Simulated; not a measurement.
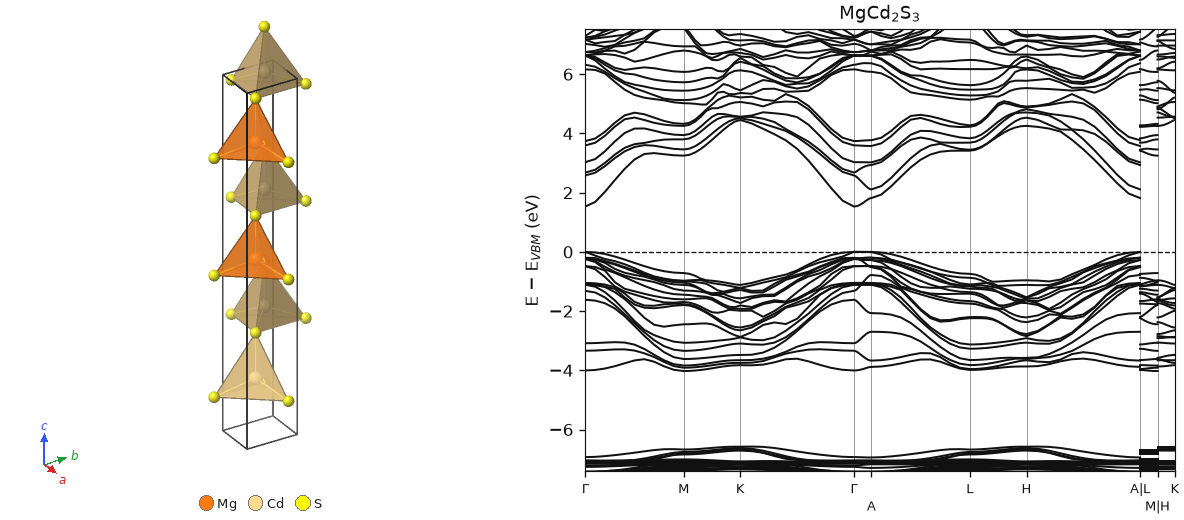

Band structure, beside the structure. Energies are counted from the top of the valence band.

System: MgCd₂S₃, space group P3m1 (No. 156), 12 atoms in the cell; a = 4.15 Å, b = 4.15 Å, c = 20.17 Å, α = 90.00°, β = 90.00°, γ = 120.00°.

DFT PBE, scalar-relativistic, plane waves, PAW, no spin polarisation, 6×6×2 k mesh.

**Metal, semiconductor or insulator, and what is the gap?**

The bands leave a gap. The gap along this path is 1.53 eV and direct: both edges lie at Γ.

**How many bands meet at the valence-band top?**

Two bands meet at the valence-band top at Γ: it is doubly degenerate (spin aside). The next level lies only 0.20 eV lower.

The structure is an invented one, so it need not be a known or stable phase.

A run of the PBE single point behind this (12 atoms in its input) took 4.3 min of wall time on one thread of Intel Xeon Platinum 8259CL (Skylake/Cascade Lake), with a peak memory of 1.6 GiB. The host was shared with other jobs. The program was a development build.
